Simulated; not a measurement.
# SrTeSe4 (built on the sites of a database entry of SrSO4): following an unstable mode, part 2 of 3

Wanted: the energy along a soft mode of SrTeSe4 (built on the sites of a database entry of SrSO4) and the structure at the end.

DFT PBEsol, scalar-relativistic, plane waves, PAW.

So far, highest frequency on the path or at a solved wavevector (cm⁻¹): step 2 (the dispersion) 232. Also lowest frequency on the path (cm⁻¹): step 2 -122.

The structure was built from a prototype and need not be the compound's stable phase.

**4. The mode frozen in, largest atomic shift 0.6 Å**

The atoms are moved along the unstable eigenvector, the largest shift by 0.6 Å, with the cell fixed.

input.yaml reads:

```yaml
crystal:
  lattice:
    - [0.0, 5.0184205995, 5.0184205995]
    - [-5.0184205995, 5.0184205995, 0.0]
    - [-5.0184205995, -5.0184205995, 10.036841199]
  atoms:
    - { symbol: Sr, position: [0.5, 0.25, 0.75] }
    - { symbol: Sr, position: [0.5, 0.75, 0.25] }
    - { symbol: Te, position: [0.0, 0.5, 0.5] }
    - { symbol: Te, position: [0.0, 1.0, 0.0] }
    - { symbol: Se, position: [0.5722832034, 0.629317045, 0.5712861328] }
    - { symbol: Se, position: [0.5722832034, 0.2983997515, 0.0712861328] }
    - { symbol: Se, position: [0.0580309123, 0.7983997515, 0.5712861328] }
    - { symbol: Se, position: [0.2271136188, 0.129317045, 0.0712861328] }
    - { symbol: Se, position: [0.2271136188, 0.1435693362, 0.5712861328] }
    - { symbol: Se, position: [0.0580309123, 0.6435693362, 0.0712861328] }
    - { symbol: Se, position: [0.1425722655, 0.9287138672, 0.7861416017] }
    - { symbol: Se, position: [0.1425722655, 0.4287138672, 0.2861416017] }
kpoints:
  mp_grid: { grid: [6, 6, 6] }
hamiltonian:
  xc: pbesol
scf:
  occupations: { method: methfessel_paxton, width: 0.2 }
output:
  forces: true
  stress: true
  eigenvalues: true
```

The run is started by

```bash
dft run input.yaml --threads 8 --pin off --max-ram 14336MiB --backend cpu --events-out ev --progress --plain --runs-dir out
```

Numbers of over 12 decimals in the logs are rounded to 6 here.

The log of the run:

```text
[...]
Crystal: 12 atoms, lattice volume = 505.547 Å³
Basis set: ecut = 420 eV, 9897 PW (Γ), exchange–correlation on 96×96×180 points (8 copies of the dense FFT grid, shifted against one another)
Bands: 108, of which v1, the nominal top of the filled ones, is band 90 counted from 1 (89 counted from 0)
Symmetry: 6 space group operations
[...]
k-point 0: bands = [... 86 lower, 3.4752, 3.4752, 4.0741, 4.1062, 4.1062, 4.8453, 5.3575, 5.8093, ... 14 higher]
  k-point 1: bands = [... 86 lower, 3.4944, 3.4944, 4.0218, 4.0218, 4.1977, 4.8175, 5.3952, 5.9029, ... 14 higher]
  k-point 2: bands = [... 86 lower, 3.5548, 3.5548, 3.8391, 3.8391, 4.4218, 4.7376, 5.5189, 6.0065, ... 14 higher]
  k-point 31: bands = [... 86 lower, 3.3365, 3.3365, 3.8326, 3.8326, 5.0182, 5.0182, 5.9566, 5.9566, ... 14 higher]
[key lines of the parts left out:]
SCF converged after 8 iterations
Free energy (F): -64182.962304 eV
Fermi energy:    4.138731 eV
P = ⅓ Tr σ = -2.1690 GPa (-21.690 kbar)
```

It took 12 s on 8 threads of Intel Xeon Platinum 8488C (Sapphire Rapids), shared host; peak memory 2.9 GiB.

Numbers from this step:

| Item | Value |
| --- | --- |
| pressure | -2.169 GPa |
| energy from the undistorted cell | -156.4 meV/atom |

The energy, extrapolated to zero smearing, is -156.43 meV/atom against the undistorted cell.

The run ends at a pressure of -2.17 GPa, with forces up to 0.46 eV/Å.

**5. Energy along the mode, all amplitudes (two of the runs are shown above)**

An imaginary frequency means negative curvature, so the energy should fall and then rise again as anharmonic terms take over.

Numbers from this step:

```
depth at the lowest point sampled  : 156.4 meV/atom
largest atomic shift at that point : 0.6 Å
```

The energy from the parent by largest atomic shift:

| largest atomic shift (Å) | energy from the parent (meV/atom) |
| --- | --- |
| 0.000 | 0 |
| 0.040 | -1.7 |
| 0.080 | -6.53 |
| 0.140 | -18.4 |
| 0.220 | -40.3 |
| 0.320 | -72.8 |
| 0.450 | -116 |
| 0.600 | -156 |

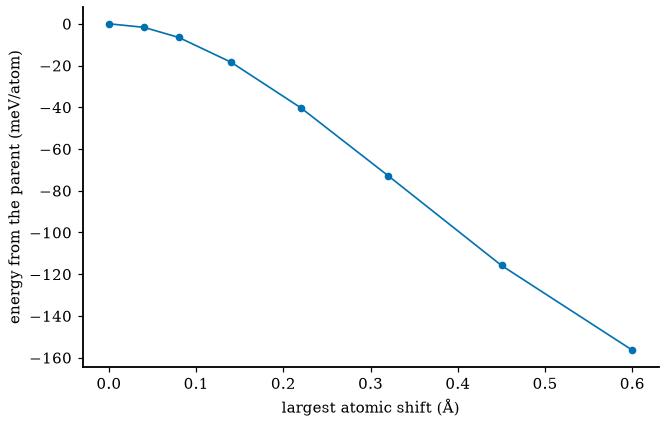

Energy from the parent against largest atomic shift.

Displacement at unit largest shift by atom:

| atom | x (Å) | y (Å) | z (Å) | size |
| --- | --- | --- | --- | --- |
| Sr1 | 0.000 | 0.000 | 0.000 | 0.000 |
| Sr2 | 0.000 | 0.000 | 0.000 | 0.000 |
| Te3 | 0.000 | 0.000 | 0.000 | 0.000 |
| Te4 | 0.000 | 0.000 | 0.000 | 0.000 |
| Se5 | 0.707 | -0.707 | 0.000 | 1.000 |
| Se6 | -0.707 | 0.707 | 0.000 | 1.000 |
| Se7 | -0.707 | 0.000 | -0.707 | 1.000 |
| Se8 | 0.707 | 0.000 | 0.707 | 1.000 |
| Se9 | 0.000 | 0.707 | 0.707 | 1.000 |
| Se10 | 0.000 | -0.707 | -0.707 | 1.000 |
| Se11 | 0.000 | 0.000 | 0.000 | 0.000 |
| Se12 | 0.000 | 0.000 | 0.000 | 0.000 |

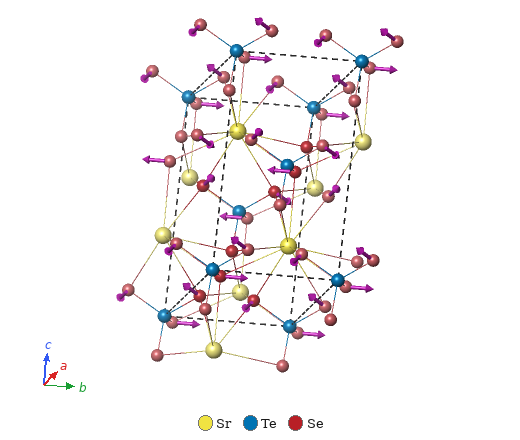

Displacement at unit largest shift as arrows, the longest 1.000 Å. Some periodic images of atoms are drawn too.

The lowest of the steps tried is the last one, at 0.6 Å, 156 meV/atom below the parent; the bottom of the well need not coincide with a step.

**6. Relaxation from the frozen mode**

Starting from the lowest point found, all atoms and the cell are let go, so that strain and other modes of the same symmetry can join in.

input.yaml: that of step 4 with these lines changed.

```diff
@@ -28 +28,6 @@
   eigenvalues: true
+relax:
+  adjacent_minimum: "off"
+  f_tol: 0.002
+  max_steps: 120
+  cell: { stress_tol: 0.03 }
```

The log of the run:

```text
[...]
Crystal: 12 atoms, lattice volume = 505.547 Å³
Basis set: ecut = 420 eV, 9897 PW (Γ), exchange–correlation on 96×96×180 points (8 copies of the dense FFT grid, shifted against one another)
Bands: 108, of which v1, the nominal top of the filled ones, is band 90 counted from 1 (89 counted from 0)
Symmetry: 6 space group operations
[...]
k-points: 32 of 216 (time reversal used)
[...]
SCF iter   1: F=—  HF=-64182.961989 eV  |F-HF|=—  |Δ(HF+E_count)|=         —  Δρ=2.74e-3  dr2=5.15e-2  ethr=1.77e-3  ⟨swp⟩=7.8  Hψ=14340  notcnv=0
[...]
SCF iter   8: F=-64182.962304 eV  HF=-64182.962304 eV  |F-HF|=1.27e-8  |Δ(HF+E_count)|=   1.26e-7  S|Δr|=    0.00e0  Δρ=1.19e-6  dr2=9.76e-9  ethr=5.56e-11  ⟨swp⟩=10.8  Hψ=16303  notcnv=0
SCF 1 converged in 8 iterations: F = -64182.962304 eV  dr2 = 9.76e-9
[...]
relax step   1: F+E_penalty+E_count = -64182.96230369 eV  Δ(F+E_penalty+E_count) = +0.000e0 eV  max|allowed force component| = 4.037e-1 eV/Å  Δτ_max = 0.0000 Å  P = -2.169 GPa  Ω = 505.547 Å³  (8 SCF iters, dr2 threshold 1.00e-7 eV, accepted)
Crystal: 12 atoms, lattice volume = 467.485 Å³
Basis set: ecut = 420 eV, 9171 PW (Γ), exchange–correlation on 96×96×180 points (8 copies of the dense FFT grid, shifted against one another)
[...]
SCF iter   8: F=-64184.107147 eV  HF=-64184.107147 eV  |F-HF|=1.33e-7  |Δ(HF+E_count)|=   2.42e-6  S|Δr|=    0.00e0  Δρ=1.18e-5  dr2=3.92e-7  ethr=6.67e-10  ⟨swp⟩=9.2  Hψ=17637  notcnv=0
SCF 2 converged in 8 iterations: F = -64184.107147 eV  dr2 = 3.92e-7
[...]
relax step   2: F+E_penalty+E_count = -64184.10714740 eV  Δ(F+E_penalty+E_count) = -1.145e0 eV  max|allowed force component| = 3.318e-1 eV/Å  Δτ_max = 0.1951 Å  P = -1.319 GPa  Ω = 467.485 Å³  energy of the carried Pulay correction = +2.452e-3 eV  (8 SCF iters, dr2 threshold 1.20e-6 eV, accepted)
Crystal: 12 atoms, lattice volume = 427.122 Å³
Basis set: ecut = 420 eV, 8355 PW (Γ), exchange–correlation on 96×96×180 points (8 copies of the dense FFT grid, shifted against one another)
[...]
SCF iter   9: F=-64184.975899 eV  HF=-64184.975898 eV  |F-HF|=7.14e-7  |Δ(HF+E_count)|=   6.26e-6  S|Δr|=    0.00e0  Δρ=4.96e-6  dr2=2.01e-7  ethr=6.67e-10  ⟨swp⟩=8.9  Hψ=16619  notcnv=0
SCF 3 converged in 9 iterations: F = -64184.975899 eV  dr2 = 2.01e-7
[...]
relax step   3: F+E_penalty+E_count = -64184.97589893 eV  Δ(F+E_penalty+E_count) = -8.688e-1 eV  max|allowed force component| = 3.208e-1 eV/Å  Δτ_max = 0.1950 Å  P = +0.366 GPa  Ω = 427.122 Å³  energy of the carried Pulay correction = +5.445e-3 eV  (9 SCF iters, dr2 threshold 1.20e-6 eV, accepted)
[... from here on, the SCF cycles and remarks between the steps are left out ...]
relax step   4: F+E_penalty+E_count = -64185.31447201 eV  Δ(F+E_penalty+E_count) = -3.386e-1 eV  max|allowed force component| = 2.126e-1 eV/Å  Δτ_max = 0.1955 Å  P = -0.494 GPa  Ω = 417.358 Å³  energy of the carried Pulay correction = +6.241e-3 eV  (7 SCF iters, dr2 threshold 1.20e-6 eV, accepted)
relax step   5: F+E_penalty+E_count = -64185.58237947 eV  Δ(F+E_penalty+E_count) = -2.679e-1 eV  max|allowed force component| = 2.355e-1 eV/Å  Δτ_max = 0.1953 Å  P = +0.957 GPa  Ω = 381.860 Å³  energy of the carried Pulay correction = +9.417e-3 eV  (7 SCF iters, dr2 threshold 1.20e-6 eV, accepted)
relax step   6: F+E_penalty+E_count = -64185.85584124 eV  Δ(F+E_penalty+E_count) = -2.735e-1 eV  max|allowed force component| = 2.969e-1 eV/Å  Δτ_max = 0.1950 Å  P = +0.014 GPa  Ω = 372.106 Å³  energy of the carried Pulay correction = +1.038e-2 eV  (7 SCF iters, dr2 threshold 1.20e-6 eV, accepted)
relax step   7: F+E_penalty+E_count = -64186.30239862 eV  Δ(F+E_penalty+E_count) = -4.466e-1 eV  max|allowed force component| = 5.029e-1 eV/Å  Δτ_max = 0.1942 Å  P = -0.394 GPa  Ω = 358.916 Å³  energy of the carried Pulay correction = +1.174e-2 eV  (7 SCF iters, dr2 threshold 1.20e-6 eV, accepted)
relax step   8: F+E_penalty+E_count = -64186.58309378 eV  Δ(F+E_penalty+E_count) = -2.807e-1 eV  max|allowed force component| = 3.523e-1 eV/Å  Δτ_max = 0.1946 Å  P = +0.732 GPa  Ω = 342.933 Å³  energy of the carried Pulay correction = +1.352e-2 eV  (7 SCF iters, dr2 threshold 1.20e-6 eV, accepted)
relax step   9: F+E_penalty+E_count = -64186.72120827 eV  Δ(F+E_penalty+E_count) = -1.381e-1 eV  max|allowed force component| = 1.548e-1 eV/Å  Δτ_max = 0.1937 Å  P = -0.465 GPa  Ω = 344.684 Å³  energy of the carried Pulay correction = +1.332e-2 eV  (7 SCF iters, dr2 threshold 1.20e-6 eV, accepted)
relax step  10: F+E_penalty+E_count = -64186.75847443 eV  Δ(F+E_penalty+E_count) = -3.727e-2 eV  max|allowed force component| = 1.168e-1 eV/Å  Δτ_max = 0.0506 Å  P = -0.435 GPa  Ω = 344.342 Å³  energy of the carried Pulay correction = +1.336e-2 eV  (6 SCF iters, dr2 threshold 1.20e-6 eV, accepted)
relax step  11: F+E_penalty+E_count = -64186.76997138 eV  Δ(F+E_penalty+E_count) = -1.150e-2 eV  max|allowed force component| = 1.126e-1 eV/Å  Δτ_max = 0.0306 Å  P = -0.086 GPa  Ω = 339.749 Å³  energy of the carried Pulay correction = +1.389e-2 eV  (5 SCF iters, dr2 threshold 8.52e-7 eV, accepted)
relax step  12: F+E_penalty+E_count = -64186.77480112 eV  Δ(F+E_penalty+E_count) = -4.830e-3 eV  max|allowed force component| = 9.734e-2 eV/Å  Δτ_max = 0.0261 Å  P = +0.467 GPa  Ω = 335.720 Å³  energy of the carried Pulay correction = +1.436e-2 eV  (6 SCF iters, dr2 threshold 7.93e-7 eV, accepted)
relax step  13: F+E_penalty+E_count = -64186.78256790 eV  Δ(F+E_penalty+E_count) = -7.767e-3 eV  max|allowed force component| = 1.190e-2 eV/Å  Δτ_max = 0.0335 Å  P = +0.004 GPa  Ω = 337.149 Å³  energy of the carried Pulay correction = +1.419e-2 eV  (5 SCF iters, dr2 threshold 5.92e-7 eV, accepted)
relax step  14: F+E_penalty+E_count = -64186.78253373 eV  Δ(F+E_penalty+E_count) = +3.417e-5 eV  max|allowed force component| = 7.134e-3 eV/Å  Δτ_max = 0.0143 Å  P = -0.001 GPa  Ω = 337.477 Å³  energy of the carried Pulay correction = +1.416e-2 eV  (6 SCF iters, dr2 threshold 8.86e-9 eV, accepted)
relax step  15: F+E_penalty+E_count = -64186.78274085 eV  Δ(F+E_penalty+E_count) = -2.071e-4 eV  max|allowed force component| = 2.000e-3 eV/Å  Δτ_max = 0.0099 Å  P = +0.011 GPa  Ω = 337.326 Å³  energy of the carried Pulay correction = +1.417e-2 eV  (6 SCF iters, dr2 threshold 3.18e-9 eV, accepted)
relax step  16: F+E_penalty+E_count = -64186.77546212 eV  Δ(F+E_penalty+E_count) = +7.279e-3 eV  max|allowed force component| = 2.028e-3 eV/Å  Δτ_max = 0.0000 Å  P = -0.001 GPa  Ω = 337.326 Å³  stress off target by 9.11e-3 GPa  SCF on the basis re-selected at this cell (its energy is not comparable with the rows above)  (7 SCF iters)
relax step  17: F+E_penalty+E_count = -64186.77546914 eV  Δ(F+E_penalty+E_count) = -7.021e-6 eV  max|allowed force component| = 5.776e-4 eV/Å  Δτ_max = 0.0010 Å  P = -0.005 GPa  Ω = 337.326 Å³  (6 SCF iters, dr2 threshold 2.57e-10 eV, accepted)
[...]
SCF iter   7: F=-64186.775469 eV  HF=-64186.775469 eV  |F-HF|=1.46e-11  |Δ(HF+E_count)|=  8.73e-11  S|Δr|=    0.00e0  Δρ=1.23e-7  dr2=2.21e-11  ethr=1.00e-12  ⟨swp⟩=5.4  Hψ=15003  notcnv=0
SCF 18 converged in 7 iterations: F = -64186.775469 eV  dr2 = 2.21e-11
[...]
relax step  18: F+E_penalty+E_count = -64186.77546914 eV  Δ(F+E_penalty+E_count) = -2.910e-11 eV  max|allowed force component| = 5.772e-4 eV/Å  Δτ_max = 0.0000 Å  P = -0.005 GPa  Ω = 337.326 Å³  stress off target by 1.33e-2 GPa  SCF on the basis re-selected at this cell (its energy is not comparable with the rows above)  (7 SCF iters)
basis re-selected at this cell: Δ(F+E_penalty+E_count) = -2.910e-11 eV, ΔP = +0.000 GPa vs the last step (what re-selecting the basis moved, of the pressure what is left beyond the Pulay correction that the steps carried, after the strain that the cell walked since its last selection, with what the two solves' SCF thresholds leave and, on support functions, any second-order correction that the steps lacked; it is no  [...]
SCF converged after 7 iterations
[...]
Free energy (F): -64186.775469 eV
[...]
Internal energy: -64186.777980 eV  (E = F + TS)
E sigma→0 (E₀):  -64186.776097 eV
Entropy (-TS):   0.002510 eV (0.209 meV/atom)
Fermi energy:    8.168980 eV
[...]
--- Forces (eV/Å), atoms counted from 1 ---
  atom   1  Sr    -0.00022420    -0.00022420     0.00022420
  atom   2  Sr    -0.00022420    -0.00022420     0.00022420
  atom   3  Te     0.00057728     0.00057728    -0.00057728
  atom   4  Te     0.00057728     0.00057728    -0.00057728
  atom   5  Se    -0.00019804     0.00004659     0.00002253
  atom   6  Se     0.00004659    -0.00019804     0.00002253
  atom   7  Se     0.00004659    -0.00002253     0.00019804
  atom   8  Se    -0.00019804    -0.00002253    -0.00004659
  atom   9  Se    -0.00002253    -0.00019804    -0.00004659
  atom  10  Se    -0.00002253     0.00004659     0.00019804
  atom  11  Se    -0.00017875    -0.00017875     0.00017875
  atom  12  Se    -0.00017875    -0.00017875     0.00017875
  max |Σ_I F_I| component: 6.90e-7 eV/Å
--- Stress (GPa, compression-positive) ---
       -0.005131      -0.004078       0.004078
       -0.004078      -0.005131       0.004078
        0.004078       0.004078      -0.005131
  P = ⅓ Tr σ = -0.0051 GPa (-0.051 kbar)
--- Band table (eV; the first three rows and the last of 32) ---
  k-point 0: bands = [... 86 lower, 8.8379, 8.8438, 9.4093, 9.4093, 9.5527, 9.5527, 9.7265, 9.9976, ... 14 higher]
  k-point 1: bands = [... 86 lower, 8.8381, 8.8432, 9.4237, 9.4237, 9.5462, 9.5462, 9.6499, 9.8691, ... 14 higher]
  k-point 2: bands = [... 86 lower, 8.8388, 8.8417, 9.4584, 9.4584, 9.5273, 9.5273, 9.5297, 9.6489, ... 14 higher]
  k-point 31: bands = [... 86 lower, 6.8489, 6.8489, 7.3329, 7.3329, 8.5071, 8.5071, 8.8928, 8.8928, ... 14 higher]
--- Relaxed structure (16 steps of the walk, 16 accepted, 2 SCFs on fresh bases) ---
  F+E_penalty+E_count = -64186.77546914 eV   max|allowed force component| = 5.772e-4 eV/Å   (the final SCF, on the basis selected at the relaxed cell)
  cell:  # Å, volume = 337.3258 Å³
    - [8.326672684688674e-17, 4.166433, 4.166433]
    - [-4.166433, 4.166433, -1.942890293094024e-16]
    - [-5.088572, -5.088572, 9.255005]
  atoms:
    - { symbol: Sr, position: [0.471352, 0.264324, 0.792972] }
    - { symbol: Sr, position: [0.471352, 0.764324, 0.292972] }
    - { symbol: Te, position: [-0.020548, 0.510274, 0.530821] }
    - { symbol: Te, position: [-0.020548, 1.010274, 0.030821] }
    - { symbol: Se, position: [0.490953, 0.508346, 0.539488] }
    - { symbol: Se, position: [0.490953, 0.500701, 0.039488] }
    - { symbol: Se, position: [-0.031141, 1.000701, 0.539488] }
    - { symbol: Se, position: [0.461214, 0.0083461, 0.039488] }
    - { symbol: Se, position: [0.461214, 0.030440, 0.539488] }
    - { symbol: Se, position: [-0.031141, 0.530440, 0.039488] }
    - { symbol: Se, position: [0.128171, 0.935915, 0.807744] }
    - { symbol: Se, position: [0.128171, 0.435915, 0.307744] }
```

The job ended after 4 min (8 threads; peak memory 3.2 GiB; 30 min of CPU time).

[end of part 2 of 3]

[Logs are printed without paths, hosts, clocks, repeated set-up lines and the standing remarks that a program may print on its own settings, such as how far it seeks lower states.]

[Hosts, paths, dates, database ids (printed as entryN), source tags and the programs' standing remarks are cut or masked in the printed files.]
